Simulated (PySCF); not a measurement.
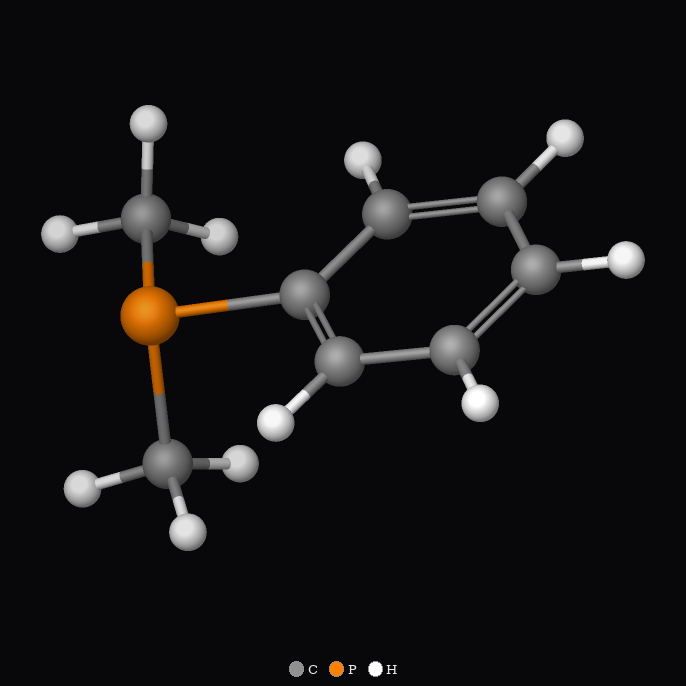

A ball-and-stick model of a molecule. Double and triple bonds are drawn as two and three sticks.

Count the atoms of each element.

C₈H₁₁P, 20 atoms: 8 carbon, 11 hydrogen and 1 phosphorus.

Does it have rings?

Independent rings (smallest set): 1 of 6 members, 1 of them aromatic.

How many bonds of each kind are drawn?

11 C–H, 6 C–C, 3 C–P.

Write the SMILES.

CP(C)c1ccccc1

The parts below concern this one geometry. Atoms keep their numbers from picture to picture. The computed structure is the end point of a PBE0-D3(BJ)/def2-SVP optimisation. No frequency run is at hand to confirm it as a minimum.

## Shape

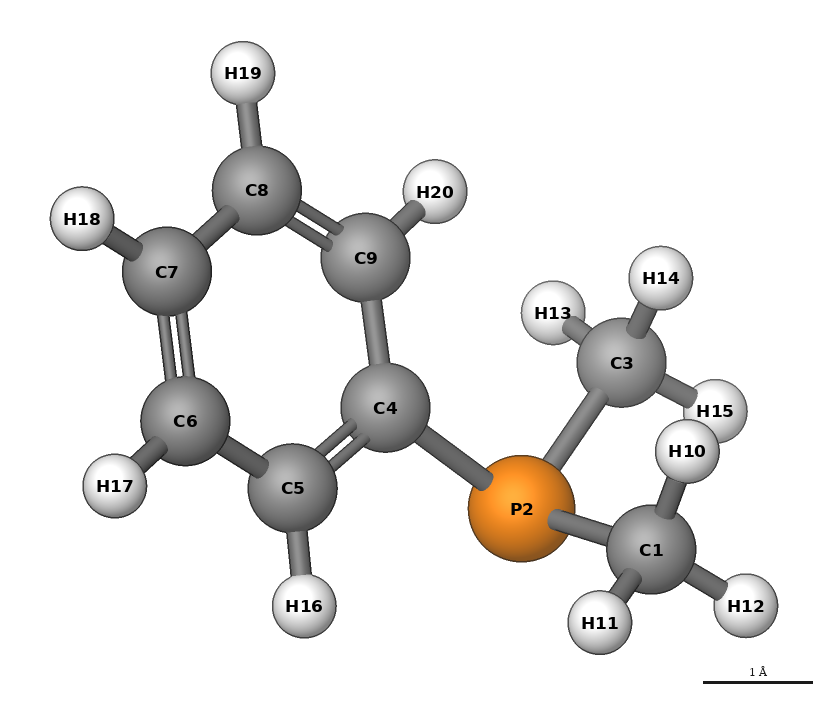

No frequency run is at hand to confirm it as a minimum.

List the bonds and their lengths. Leave out bonds to hydrogen.

```csv
bond,length (Å),order
C1–P2,1.854,single
P2–C3,1.845,single
P2–C4,1.841,single
C4–C5,1.404,aromatic
C4–C9,1.400,aromatic
C5–C6,1.392,aromatic
C6–C7,1.396,aromatic
C7–C8,1.393,aromatic
C8–C9,1.396,aromatic
```

## Core levels

No frequency run is at hand to confirm it as a minimum. Properties computed with delta-SCF UKS SCAN, pcX-2 on the ionised atom, pcseg-1 elsewhere, spin-free X2C (PySCF 2.14.0).

Give the core-electron binding energies (to vacuum; p and d levels without spin–orbit splitting) of C1 1s, P2 1s, P2 2p, C4 1s, C5 1s, C6 1s, C7 1s.

| atom | level | binding energy (eV) |
| --- | --- | --- |
| C1 | 1s | 290.2 |
| P2 | 1s | 2149.5 |
| P2 | 2p | 136.2 |
| C4 | 1s | 289.9 |
| C5 | 1s | 290.0 |
| C6 | 1s | 290.1 |
| C7 | 1s | 290.0 |

## Electronic properties

No frequency run is at hand to confirm it as a minimum. Level of theory: CAM-B3LYP/def2-SVPD, gas phase (PySCF 2.14.0). Excitations: vertical, linear response.

Predict the main results.

- dipole moment: 1.23 D
- HOMO energy (Kohn–Sham orbital): −7.50 eV
- LUMO energy (Kohn–Sham orbital): 0.56 eV
- HOMO–LUMO gap: 8.07 eV
- mean static polarisability: 120.2 bohr³
- lowest vertical singlet excitation: 5.20 eV
- its oscillator strength: 0.004
- brightest of the 10 lowest singlets: 7.00 eV
- its oscillator strength: 0.58

## Ring current

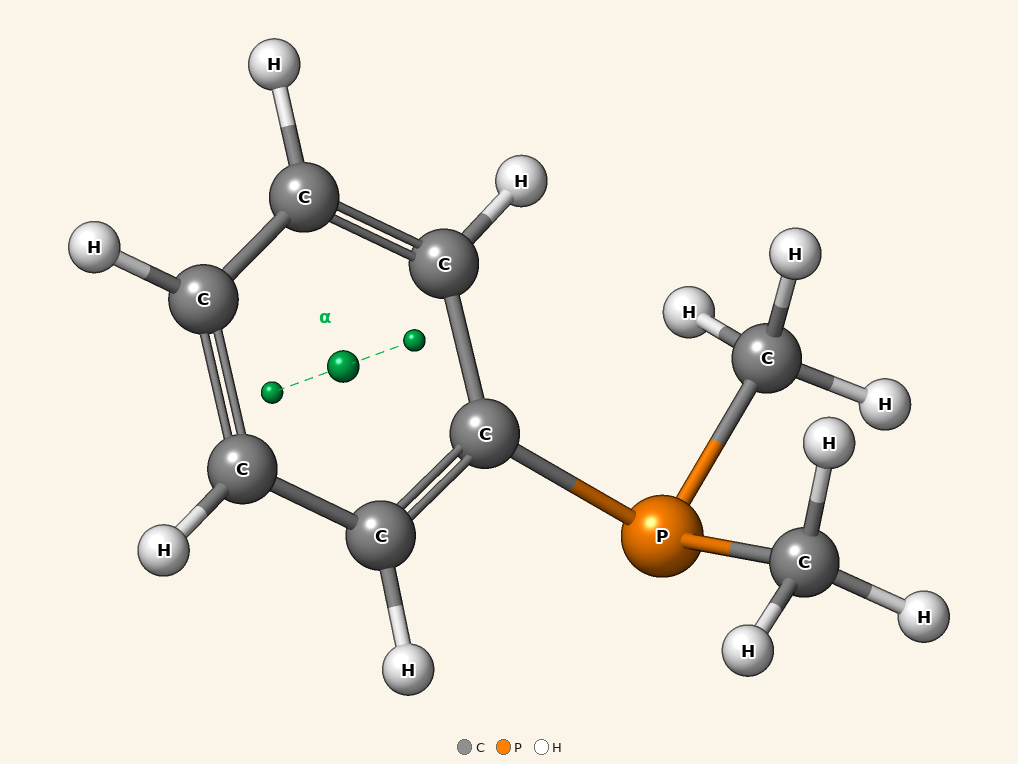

The small points mark where nucleus-independent chemical shifts (NICS) were computed: at the centre of each lettered ring and 1 Å above and below it. No frequency run is at hand to confirm it as a minimum. Method: GIAO PBE/pcSseg-1 NMR shielding, non-relativistic, gas phase (PySCF 2.14.0).

Give NICS(0), NICS(1) and the out-of-plane component NICS(1)zz for each ring (means of the two sides).

```tsv
ring	members	NICS(0)	NICS(1)	NICS(1)zz
α	C6	−7.6	−10.7	−26.6
```

Values in ppm.

What do the values say about the ring currents?

Ring α: diatropic, as in an aromatic ring. NICS is one index among several.

Run times: 4 timed runs behind this (inputs of 20 atoms) took 45 s to 2.8 min of wall time each, on one thread of AMD EPYC 7R13. For example: PBE/pcSseg-1 NMR shielding, 45 s; PBE0-D3(BJ)/def2-SVP geometry optimisation, 2.7 min; TDDFT CAM-B3LYP/def2-SVPD, 2.8 min. Each time covers all that its run computed. The hosts were shared with other jobs.
